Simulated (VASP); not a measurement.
# Y on the Ni site in Ni, part 4 of 4

How easily does Y on the Ni site form in Ni? The host is relaxed first, then a supercell is run with and without the defect.

VASP 6.6.1, plane waves and PAW; the level of theory is named at each step.

Still holding for the runs below: The magnetic state follows from one typed start and may not be the lowest.

So far. Step 4 (Reference Y): The run ended after 6 ionic steps, 0.030 eV below its first step, once forces and stress met EDIFFG = -0.02. Step 4 (Reference Y): Energy at zero smearing: -13.62052 eV.

**5. Relaxing the defect**

This step: PBEsol, spin-polarised from a ferromagnetic start; plane waves and PAW (Y_sv, Ni) (VASP 6.6.1).

System of this step: YNi31. The cell holds 32 atoms: 1 Y and 31 Ni. Its edges and angles: a = 6.914 Å, b = 6.914 Å, c = 6.914 Å, α = 90.0°, β = 90.0°, γ = 90.0°. It derives from Ni. Nearest the centre at fractional (0.500, 0.000, 0.000): Y1 at 0.00 Å, Ni31 at 2.44 Å, Ni18 at 2.44 Å, Ni15 at 2.44 Å, Ni24 at 2.44 Å, Ni23 at 2.44 Å, Ni3 at 2.44 Å, Ni2 at 2.44 Å.

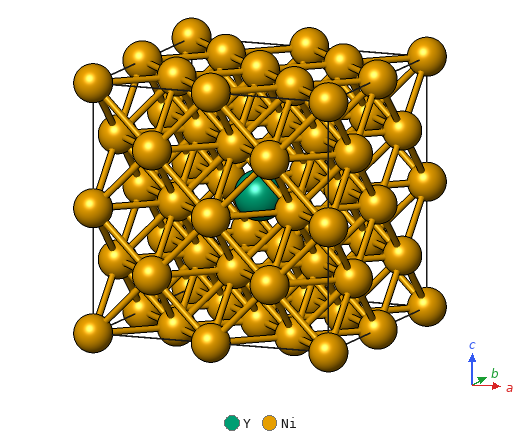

The cell of this step (yttrium teal, nickel orange). Some periodic images of atoms are drawn too.

The host is treated as a metal, since its gap is under 0.3 eV or closed. The run keeps 48 symmetry operations, which cuts the number of k-points but bars distortions that break them. The atoms relax at the host's fixed cell.

Contents of INCAR:

```
SYSTEM = YNi31
PREC = Normal
ENCUT = 300
EDIFF = 1E-05
NELM = 120
ISMEAR = 1
SIGMA = 0.2
LREAL = Auto
ALGO = Fast
GGA = PS
NBANDS = 192
ISPIN = 2
MAGMOM = 0 1 1 1 1 1 1 1 1 1 1 1 1 1 1 1 1 1 1 1 1 1 1 1 1 1 1 1 1 1 1 1
LASPH = .TRUE.
LMAXMIX = 4
LORBIT = 11
LWAVE = .FALSE.
LCHARG = .TRUE.
KPAR = 4
NCORE = 2
IBRION = 2
NSW = 50
ISIF = 2
EDIFFG = -0.03
POTIM = 0.4
MAXMIX = 40
ISYM = 2
```

Contents of POSCAR:

```
YNi31
1.0
    6.9143099468      0.0000000000      0.0000000000
    0.0000000000      6.9143099468      0.0000000000
    0.0000000000      0.0000000000      6.9143099468
Y Ni
1 31
Direct
    0.5000000000      0.0000000000      0.0000000000
    0.7500000000      0.2500000000      0.0000000000
    0.7500000000      0.0000000000      0.2500000000
    0.0000000000      0.0000000000      0.0000000000
    0.2500000000      0.2500000000      0.0000000000
    0.5000000000      0.5000000000      0.0000000000
    0.7500000000      0.7500000000      0.0000000000
    0.2500000000      0.0000000000      0.2500000000
    0.5000000000      0.2500000000      0.2500000000
    0.7500000000      0.5000000000      0.2500000000
    0.5000000000      0.0000000000      0.5000000000
    0.7500000000      0.2500000000      0.5000000000
    0.7500000000      0.0000000000      0.7500000000
    0.0000000000      0.5000000000      0.0000000000
    0.2500000000      0.7500000000      0.0000000000
    0.0000000000      0.2500000000      0.2500000000
    0.2500000000      0.5000000000      0.2500000000
    0.5000000000      0.7500000000      0.2500000000
    0.0000000000      0.0000000000      0.5000000000
    0.2500000000      0.2500000000      0.5000000000
    0.5000000000      0.5000000000      0.5000000000
    0.7500000000      0.7500000000      0.5000000000
    0.2500000000      0.0000000000      0.7500000000
    0.5000000000      0.2500000000      0.7500000000
    0.7500000000      0.5000000000      0.7500000000
    0.0000000000      0.7500000000      0.2500000000
    0.0000000000      0.5000000000      0.5000000000
    0.2500000000      0.7500000000      0.5000000000
    0.0000000000      0.2500000000      0.7500000000
    0.2500000000      0.5000000000      0.7500000000
    0.5000000000      0.7500000000      0.7500000000
    0.0000000000      0.7500000000      0.7500000000
```

Contents of KPOINTS:

```
Automatic mesh
0
Monkhorst-Pack
5 5 5
0 0 0
```

The projector-augmented-wave data sets are Y_sv and Ni (PBE family, release 64).

Started as:

```bash
mpirun -np 8 vasp_std
```

The log of the run:

```text
[banner, memory and clock lines left out]
running    8 mpi-ranks, on    1 nodes
 distrk:  each k-point on    2 cores,    4 groups
 distr:  one band on    2 cores,    1 groups

 POSCAR found type information on POSCAR Y Ni
 POSCAR found :  2 types and      32 ions
 [... a notice as in an earlier step ...]

 LDA part: xc-table for (Slater+PW92), standard interpolation
 POSCAR, INCAR and KPOINTS ok, starting setup
 FFT: planning ... GRIDC
 FFT: planning ... GRID_SOFT
 FFT: planning ... GRID
 WAVECAR not read
 entering main loop
       N       E                     dE             d eps       ncg     rms          rms(c)
DAV:   1     0.221678832449E+04    0.22168E+04   -0.92384E+04  7680   0.160E+03
DAV:   2     0.311756835003E+02   -0.21856E+04   -0.21058E+04  7680   0.401E+02
DAV:   3    -0.219673688129E+03   -0.25085E+03   -0.21446E+03  7888   0.160E+02
DAV:   4    -0.235569389172E+03   -0.15896E+02   -0.15337E+02 10744   0.384E+01
DAV:   5    -0.236192160043E+03   -0.62277E+00   -0.61986E+00 10832   0.649E+00    0.128E+02
RMM:   6    -0.267271869145E+03   -0.31080E+02   -0.54112E+02  7735   0.976E+01    0.936E+01
RMM:   7    -0.272358034079E+03   -0.50862E+01   -0.38366E+02  7694   0.760E+01    0.941E+01
RMM:   8    -0.243666013427E+03    0.28692E+02   -0.10288E+02  7704   0.456E+01    0.106E+02
RMM:   9    -0.200911705392E+03    0.42754E+02   -0.39951E+01  7700   0.265E+01    0.358E+01
RMM:  10    -0.209251013361E+03   -0.83393E+01   -0.25137E+01  7854   0.187E+01    0.633E+01
RMM:  11    -0.201668527280E+03    0.75825E+01   -0.25519E+01  7793   0.190E+01    0.312E+01
RMM:  12    -0.198043610370E+03    0.36249E+01   -0.60456E+00  7733   0.943E+00    0.228E+01
RMM:  13    -0.196924127921E+03    0.11195E+01   -0.29195E+00  7718   0.698E+00    0.195E+01
RMM:  14    -0.195960303259E+03    0.96382E+00   -0.81041E-01  7787   0.380E+00    0.120E+01
RMM:  15    -0.195753342487E+03    0.20696E+00   -0.42485E-01  7880   0.181E+00    0.852E+00
RMM:  16    -0.195555071746E+03    0.19827E+00   -0.66316E-01  8638   0.198E+00    0.547E+00
RMM:  17    -0.195604511059E+03   -0.49439E-01   -0.11582E-01  7968   0.129E+00    0.432E+00
RMM:  18    -0.195577484671E+03    0.27026E-01   -0.86322E-02  7946   0.995E-01    0.181E+00
RMM:  19    -0.195574397253E+03    0.30874E-02   -0.23414E-02  8387   0.385E-01    0.152E+00
RMM:  20    -0.195570336660E+03    0.40606E-02   -0.58543E-03  8527   0.234E-01    0.868E-01
RMM:  21    -0.195570316958E+03    0.19702E-04   -0.35876E-03  8425   0.167E-01    0.655E-01
RMM:  22    -0.195570654563E+03   -0.33760E-03   -0.15781E-03  8385   0.124E-01    0.371E-01
RMM:  23    -0.195570545781E+03    0.10878E-03   -0.10598E-03  8712   0.852E-02    0.178E-01
RMM:  24    -0.195570488272E+03    0.57509E-04   -0.35416E-04  8471   0.520E-02    0.102E-01
RMM:  25    -0.195570551112E+03   -0.62840E-04   -0.12493E-04  8332   0.351E-02    0.497E-02
RMM:  26    -0.195570551572E+03   -0.45914E-06   -0.37506E-05  5609   0.169E-02
   1 F= -.19557055E+03 E0= -.19554541E+03  d E =-.195571E+03  mag=    16.3361
 curvature:   0.00 expect dE= 0.000E+00 dE for cont linesearch  0.000E+00
 trial: gam= 0.00000 g(F)=  0.119E+01 g(S)=  0.000E+00 ort = 0.000E+00 (trialstep = 0.100E+01)
 search vector abs. value=  0.119E+01
 bond charge predicted
       N       E                     dE             d eps       ncg     rms          rms(c)
DAV:   1    -0.196179815142E+03   -0.60926E+00   -0.20839E+02  7688   0.335E+01    0.107E+01
RMM:   2    -0.196760463040E+03   -0.58065E+00   -0.36168E+00  7706   0.848E+00    0.992E+00
RMM:   3    -0.196435889915E+03    0.32457E+00   -0.80240E-01  7772   0.370E+00    0.432E+00
RMM:   4    -0.196398249462E+03    0.37640E-01   -0.28897E-01  7776   0.170E+00    0.441E+00
RMM:   5    -0.196380140827E+03    0.18109E-01   -0.16446E-01  7754   0.172E+00    0.226E+00
RMM:   6    -0.196373367186E+03    0.67736E-02   -0.21239E-02  8234   0.495E-01    0.167E+00
RMM:   7    -0.196365747673E+03    0.76195E-02   -0.82323E-03  7965   0.340E-01    0.694E-01
RMM:   8    -0.196365514468E+03    0.23320E-03   -0.58804E-03  8156   0.229E-01    0.378E-01
RMM:   9    -0.196365404121E+03    0.11035E-03   -0.15031E-03  9216   0.113E-01    0.262E-01
RMM:  10    -0.196365306209E+03    0.97912E-04   -0.41769E-04  9115   0.601E-02    0.110E-01
RMM:  11    -0.196365332508E+03   -0.26299E-04   -0.17366E-04  8318   0.404E-02    0.651E-02
RMM:  12    -0.196365350002E+03   -0.17494E-04   -0.75857E-05  7694   0.222E-02    0.540E-02
RMM:  13    -0.196365346815E+03    0.31866E-05   -0.20381E-05  4545   0.130E-02
   2 F= -.19636535E+03 E0= -.19633654E+03  d E =-.794795E+00  mag=    16.4970
[...]
3 F= -.19647787E+03 E0= -.19644796E+03  d E =-.907322E+00  mag=    16.5635
[...]
4 F= -.19650087E+03 E0= -.19647143E+03  d E =-.229929E-01  mag=    16.5687
 trial-energy change:   -0.022993  1 .order   -0.022403   -0.032846   -0.011959
 step:   1.6223(harm=  1.7485)  dis= 0.01123  next Energy=  -196.503668 (dE=-0.258E-01)
 bond charge predicted
       N       E                     dE             d eps       ncg     rms          rms(c)
DAV:   1    -0.196502875331E+03   -0.20155E-02   -0.13412E+00  7840   0.266E+00    0.338E-01
RMM:   2    -0.196504080580E+03   -0.12052E-02   -0.13717E-02  7676   0.576E-01    0.366E-02
RMM:   3    -0.196504273361E+03   -0.19278E-03   -0.17653E-03  7784   0.135E-01    0.162E-02
RMM:   4    -0.196504299750E+03   -0.26389E-04   -0.26096E-04  8518   0.572E-02    0.900E-03
RMM:   5    -0.196504306325E+03   -0.65749E-05   -0.70393E-05  6840   0.242E-02
   5 F= -.19650431E+03 E0= -.19647512E+03  d E =-.264330E-01  mag=    16.5704
 curvature:  -0.86 expect dE=-0.863E-04 dE for cont linesearch -0.862E-04
 trial: gam=-0.05343 g(F)=  0.999E-04 g(S)=  0.000E+00 ort = 0.174E-02 (trialstep = 0.121E+01)
 search vector abs. value=  0.555E-06
 reached required accuracy - stopping structural energy minimisation
```

Run time: 2.5 min. Hardware: 8 MPI ranks of AMD EPYC 9R45, shared host; peak memory 2.7 GiB.

Parts of OUTCAR (step 5):

```text
   NELECT =     321.0000    total number of electrons

 E-fermi :  10.0342

 spin component 1
 k-point     1 :       0.0000    0.0000    0.0000
  band No.  band energies     occupation
    ...
    166       9.6873      1.01709
    167       9.7066      1.02133
    168       9.9483      0.82893
    169       9.9483      0.82893
    170       9.9483      0.82893
    171      10.7067     -0.00001
    172      10.7067     -0.00001
    173      10.7137     -0.00001
    174      10.7137     -0.00001
    175      10.7137     -0.00001
    ...

 k-point     2 :       0.2000    0.0000    0.0000
  band No.  band energies     occupation
    ...
    162       9.6127      1.00557
    163       9.6209      1.00641
    164       9.6261      1.00700
    165       9.6889      1.01742
    166       9.6931      1.01832
    167      10.1038      0.22423
    168      10.1377      0.12021
    169      10.2621     -0.03421
    170      10.2833     -0.03539
    171      10.2833     -0.03539
    ...

  Total       19.2992492     19.2992492     19.2992492      0.0000000     -0.0000000     -0.0000000
  in kB       93.5415293     93.5415293     93.5415293      0.0000000     -0.0000000     -0.0000000
  external PRESSURE =      93.5415293 kB  Pullay stress =       0.0000000 kB

 POSITION                                       TOTAL-FORCE (eV/Angst)
 -----------------------------------------------------------------------------------
      3.45715      0.00000      0.00000         0.000000     -0.000000     -0.000000
      5.25562      1.79847      0.00000         0.001748      0.001748     -0.000000
      5.25562      0.00000      1.79847         0.001748     -0.000000      0.001748
      0.00000      0.00000      0.00000         0.000000     -0.000000     -0.000000
      1.65869      1.79847      0.00000        -0.001748      0.001748     -0.000000
      3.45715      3.45715      0.00000         0.000000     -0.000000     -0.000000
      5.25562      5.11584      0.00000         0.001748     -0.001748     -0.000000
      1.65869      0.00000      1.79847        -0.001748     -0.000000      0.001748
      3.45715      1.79847      1.79847         0.000000      0.001748      0.001748
      5.19819      3.45715      1.74104         0.010236     -0.000000      0.010236
      3.45715      0.00000      3.45715         0.000000     -0.000000     -0.000000
      5.19819      1.74104      3.45715         0.010236      0.010236     -0.000000
      5.25562      0.00000      5.11584         0.001748     -0.000000     -0.001748
      0.00000      3.45715      0.00000         0.000000     -0.000000     -0.000000
      1.65869      5.11584      0.00000        -0.001748     -0.001748     -0.000000
      0.00000      1.74104      1.74104         0.000000      0.010236      0.010236
      1.71612      3.45715      1.74104        -0.010236     -0.000000      0.010236
      3.45715      5.11584      1.79847         0.000000     -0.001748      0.001748
      0.00000      0.00000      3.45715         0.000000     -0.000000     -0.000000
      1.71612      1.74104      3.45715        -0.010236      0.010236     -0.000000
      3.45715      3.45715      3.45715         0.000000     -0.000000     -0.000000
      5.19819      5.17327      3.45715         0.010236     -0.010236     -0.000000
      1.65869      0.00000      5.11584        -0.001748     -0.000000     -0.001748
      3.45715      1.79847      5.11584         0.000000      0.001748     -0.001748
[...]
-----------------------------------------------------------------------------------
    total drift:                                0.000000      0.000000      0.000000

  FREE ENERGIE OF THE ION-ELECTRON SYSTEM (eV)
  ---------------------------------------------------
  free  energy   TOTEN  =      -196.5043063249 eV

  energy  without entropy=     -196.4167335814  energy(sigma->0) =     -196.47511541

 magnetization (x)
# of ion       s       p       d       f       tot
--------------------------------------------------
    1       -0.011  -0.026  -0.104  -0.005  -0.146
    2       -0.005  -0.022   0.509   0.000   0.482
    3       -0.005  -0.022   0.509   0.000   0.482
    4       -0.004  -0.020   0.542   0.000   0.518
    5       -0.005  -0.022   0.509   0.000   0.482
    6       -0.004  -0.020   0.542   0.000   0.518
    7       -0.005  -0.022   0.509   0.000   0.482
    8       -0.005  -0.022   0.509   0.000   0.482
    9       -0.005  -0.022   0.509   0.000   0.482
   10       -0.006  -0.021   0.615   0.000   0.588
   11       -0.004  -0.020   0.542   0.000   0.518
   12       -0.006  -0.021   0.615   0.000   0.588
   13       -0.005  -0.022   0.509   0.000   0.482
   14       -0.005  -0.022   0.624   0.000   0.597
   15       -0.005  -0.022   0.509   0.000   0.482
   16       -0.006  -0.021   0.615   0.000   0.588
   17       -0.006  -0.021   0.615   0.000   0.588
   18       -0.005  -0.022   0.509   0.000   0.482
   19       -0.005  -0.022   0.624   0.000   0.597
   20       -0.006  -0.021   0.615   0.000   0.588
   21       -0.005  -0.022   0.624   0.000   0.597
   22       -0.006  -0.021   0.615   0.000   0.588
   23       -0.005  -0.022   0.509   0.000   0.482
[...]
--------------------------------------------------
tot         -0.170  -0.685  17.529  -0.005  16.669

[... 7 parts as in an earlier step ...]

[... 16 further parts left out ...]
```

Step by step:

```
step  energy less that of the first step (eV)  largest force (eV/Å)
   1                                   0.0000                1.6057
   2                                  -0.7948                0.5451
   3                                  -0.9073                0.2528
   4                                  -0.9303                0.0917
   5                                  -0.9338                0.0145
```

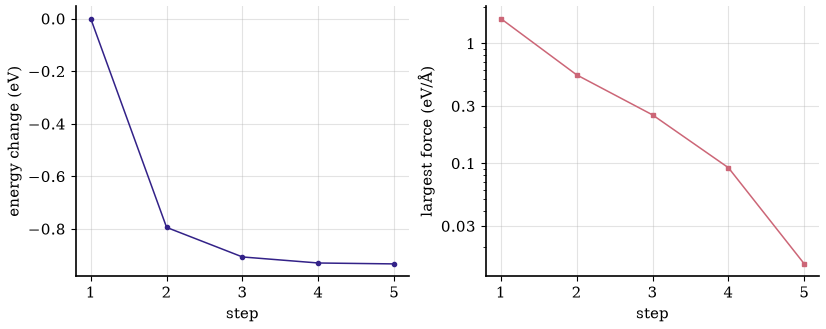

Energy and largest force along the relaxation.

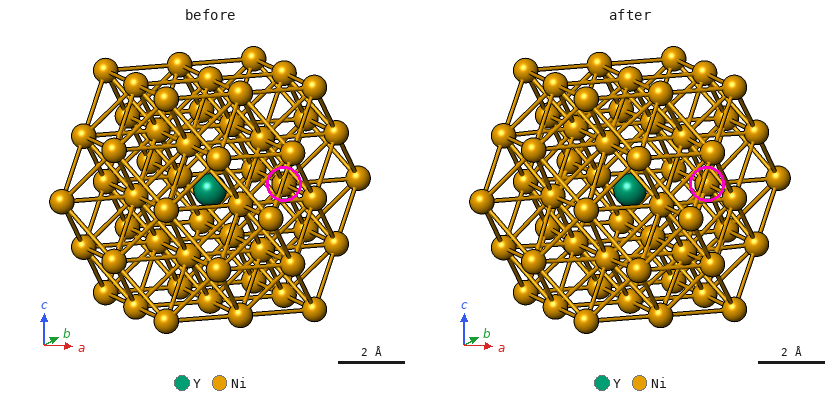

Before and after: the atoms that start within 5 Å of the centre. Ni2, which moves most, is ringed if it is among them.

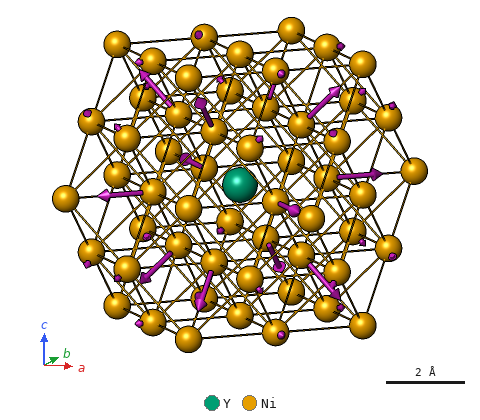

Displacements in the relaxation near the centre, exaggerated; the longest in the cell stands for 0.10 Å.

The atoms that moved most (Å):

```
atom     dx      dy      dz  length
 Ni2  0.070   0.070   0.000   0.099
 Ni3  0.070   0.000   0.070   0.099
 Ni7  0.070  -0.070   0.000   0.099
 Ni9  0.000   0.070   0.070   0.099
Ni13  0.070   0.000  -0.070   0.099
Ni31  0.000  -0.070  -0.070   0.099
Ni24  0.000   0.070  -0.070   0.099
Ni18  0.000  -0.070   0.070   0.099
```

The relaxed structure:

```cif
data_structure
_symmetry_space_group_name_H-M 'P 1'
_symmetry_Int_Tables_number 1
_cell_length_a 6.9143
_cell_length_b 6.9143
_cell_length_c 6.9143
_cell_angle_alpha 90.000
_cell_angle_beta 90.000
_cell_angle_gamma 90.000
_cell_volume 330.56
loop_
_atom_site_label
_atom_site_type_symbol
_atom_site_fract_x
_atom_site_fract_y
_atom_site_fract_z
_atom_site_occupancy
Y1 Y 0.50000 0.00000 0.00000 1
Ni2 Ni 0.76011 0.26011 0.00000 1
Ni3 Ni 0.76011 0.00000 0.26011 1
Ni4 Ni 0.00000 0.00000 0.00000 1
Ni5 Ni 0.23989 0.26011 0.00000 1
Ni6 Ni 0.50000 0.50000 0.00000 1
Ni7 Ni 0.76011 0.73989 0.00000 1
Ni8 Ni 0.23989 0.00000 0.26011 1
Ni9 Ni 0.50000 0.26011 0.26011 1
Ni10 Ni 0.75180 0.50000 0.25180 1
Ni11 Ni 0.50000 0.00000 0.50000 1
Ni12 Ni 0.75180 0.25180 0.50000 1
Ni13 Ni 0.76011 0.00000 0.73989 1
Ni14 Ni 0.00000 0.50000 0.00000 1
Ni15 Ni 0.23989 0.73989 0.00000 1
Ni16 Ni 0.00000 0.25180 0.25180 1
Ni17 Ni 0.24820 0.50000 0.25180 1
Ni18 Ni 0.50000 0.73989 0.26011 1
Ni19 Ni 0.00000 0.00000 0.50000 1
Ni20 Ni 0.24820 0.25180 0.50000 1
Ni21 Ni 0.50000 0.50000 0.50000 1
Ni22 Ni 0.75180 0.74820 0.50000 1
Ni23 Ni 0.23989 0.00000 0.73989 1
Ni24 Ni 0.50000 0.26011 0.73989 1
Ni25 Ni 0.75180 0.50000 0.74820 1
Ni26 Ni 0.00000 0.74820 0.25180 1
Ni27 Ni 0.00000 0.50000 0.50000 1
Ni28 Ni 0.24820 0.74820 0.50000 1
Ni29 Ni 0.00000 0.25180 0.74820 1
Ni30 Ni 0.24820 0.50000 0.74820 1
Ni31 Ni 0.50000 0.73989 0.73989 1
Ni32 Ni 0.00000 0.74820 0.74820 1
```

Numbers from this step:

- electronic steps: 60
- electrons: 321
- free energy (TOTEN): -196.5043 eV
- energy at zero smearing: -196.4751 eV
- Fermi energy: 10.03 eV
- moment of the cell, from the last line of the log: 16.57 μB

Spin moment in the PAW sphere by element, in μB:

```
element  atoms    mean  spread (r.m.s.)   least  largest
      Y      1  -0.146            0.000  -0.146   -0.146
     Ni     31   0.542            0.053   0.482    0.620
```

The atoms nearest the centre:

```
atom  distance (Å)  spin moment in the PAW sphere (μB)
  Y1          0.00                              -0.146
 Ni2          2.54                               0.482
 Ni3          2.54                               0.482
 Ni5          2.54                               0.482
 Ni8          2.54                               0.482
 Ni7          2.54                               0.482
Ni13          2.54                               0.482
 Ni9          2.54                               0.482
Ni15          2.54                               0.482
Ni23          2.54                               0.482
Ni24          2.54                               0.482
Ni18          2.54                               0.482
Ni31          2.54                               0.482
 Ni4          3.46                               0.518
```

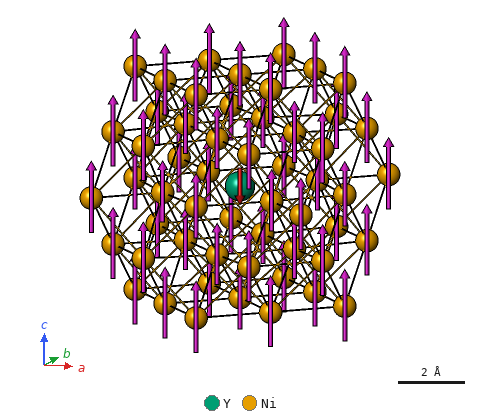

Spin moment in the PAW sphere as arrows, the longest 0.62 μB. Up and down stand for the sign. Atoms within 5 Å of the centre. Arrows give size and sign along the axis of quantisation, drawn up and down the page. Each arrow also spans its atom, so small moments look longer than they are. The two directions have two colours.

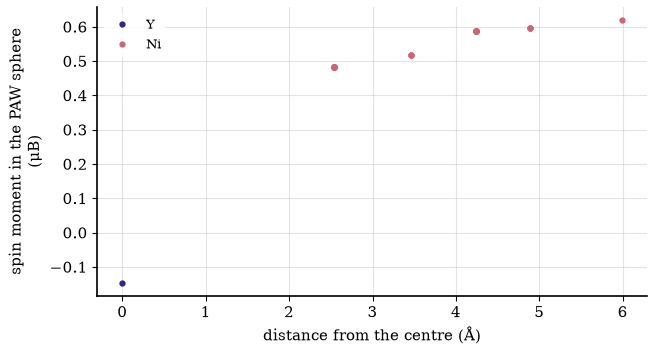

Spin moment in the PAW sphere against distance from the centre.

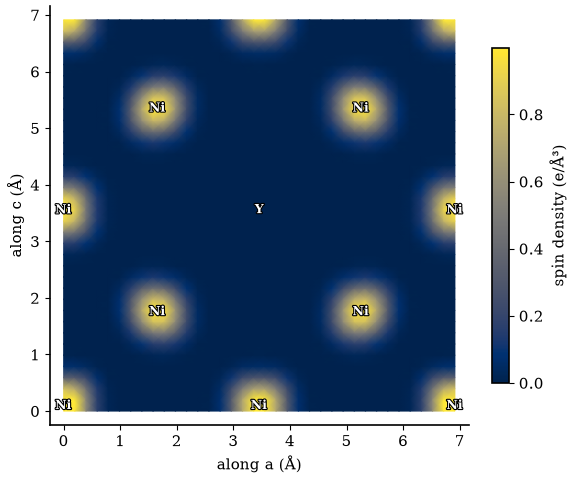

Spin density in the ac plane at fractional y = 0.000, through the centre, with atoms of Y and Ni within 0.45 Å of it.

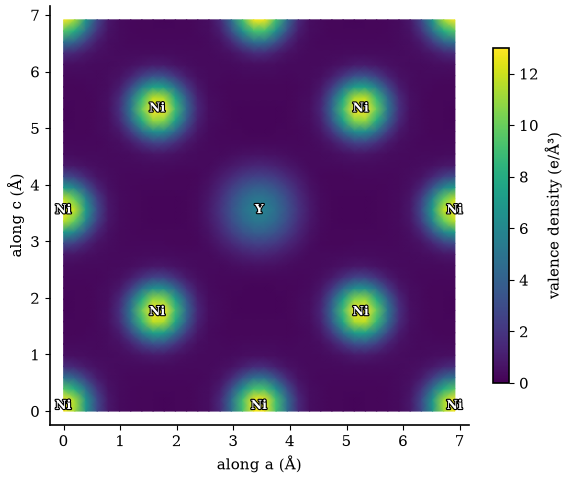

Valence density in the ac plane at fractional y = 0.000, through the centre, with atoms of Y and Ni within 0.45 Å of it. It is the smooth field of the valence electrons, not physical close to the nuclei.

The run ended after 5 ionic steps, 0.934 eV below its first step, once the forces on the free atoms met EDIFFG = -0.03.

The 12 first neighbours (Ni) lie 2.44 Å from the site in the perfect crystal and 2.54 Å on average after the relaxation (+4.0 %).

**6. Formation energies**

This step: point defect, PBEsol; plane waves and PAW (VASP 6.6.1).

This step runs nothing: it gathers the runs above.

This step gave:

```
formation energy of the neutral defect : 0.8549 eV
```

Formation energy:

```
formation energy (eV)  largest move (Å)
               0.8549           0.09884
```

E_f is E(defect cell) less E(perfect cell), corrected for the atoms exchanged with their references.

References, in eV an atom: Y -6.810 (crystal P6_3/mmc) and Ni -6.146 (the host). They were run at the supercell's cutoff and functional, without U, and count both elements from their own phases.

**7. Results**

| Quantity | Value |
| --- | --- |
| formation energy at charge 0 | 0.855 eV |

What this shows: Y on the Ni site costs 0.85 eV, with every exchanged atom at the energy of its element. The 12 first neighbours (Ni) lie 2.44 Å from the site in the perfect crystal and 2.54 Å on average after the relaxation (+4.0 %). With metallic smearing the value can move by tenths of an eV with the k mesh. The supercell of 32 atoms is small, so interactions between images remain.

[Lines on the potential files, build, host, timing and source positions are cut from VASP's logs without a mark.]

[Logs are printed without paths, hosts, clocks, repeated set-up lines and the standing remarks that a program may print on its own settings, such as how far it seeks lower states.]

[Hosts, paths, dates, database ids (printed as entryN), source tags and the programs' standing remarks are cut or masked in the printed files.]

[Runs that stopped without an error message from VASP are left out.]

[In band tables of VASP the shares of atoms and orbitals are scaled to a sum of 1 inside the atoms' spheres.]
